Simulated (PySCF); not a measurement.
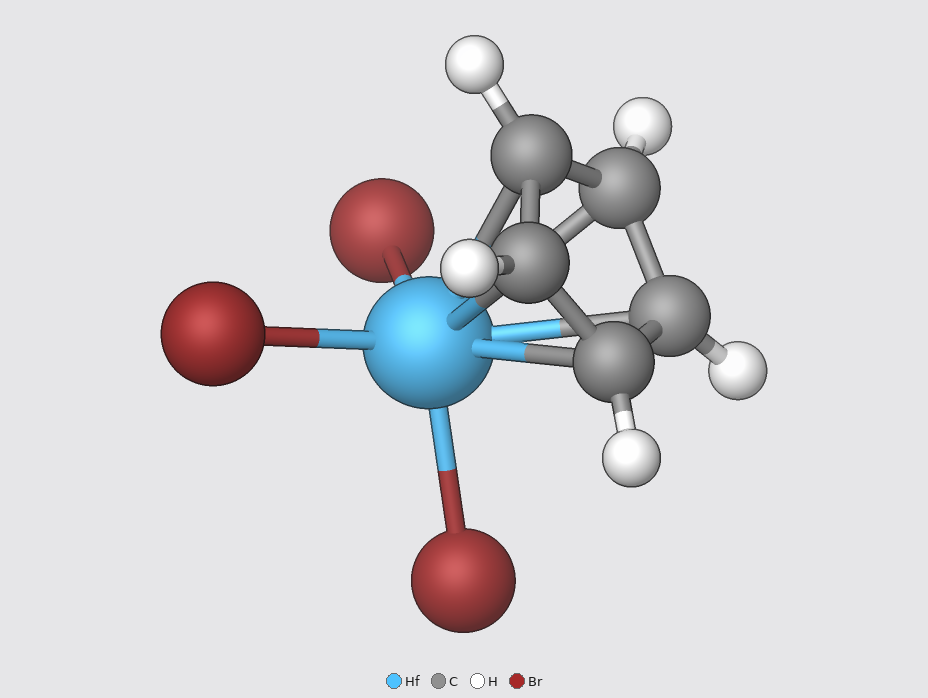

The picture shows a molecular structure as a ball-and-stick model. Every bond is drawn as one stick, whatever its order.

The species is neutral and a spin singlet. Computed geometry: PBE0-D3(BJ)/def2-SVP optimisation. No frequency run is at hand to confirm it as a minimum.

What does the picture show?

It has 14 atoms: 5 carbon, 5 hydrogen, 3 bromine and 1 hafnium (C5H5Br3Hf). SMILES: `[Br][Hf+]1234([Br])([Br])<-[cH]5[cH]->1[cH]->2[cH-]->3[cH]->45`.

Timing: the PBE0-D3(BJ)/def2-SVP geometry optimisation behind this (14 atoms in its input) took 7.3 min (wall time) on one thread of Intel Xeon 6975P-C, with a peak memory of 1.5 GiB. The host was shared, so the time is rough.
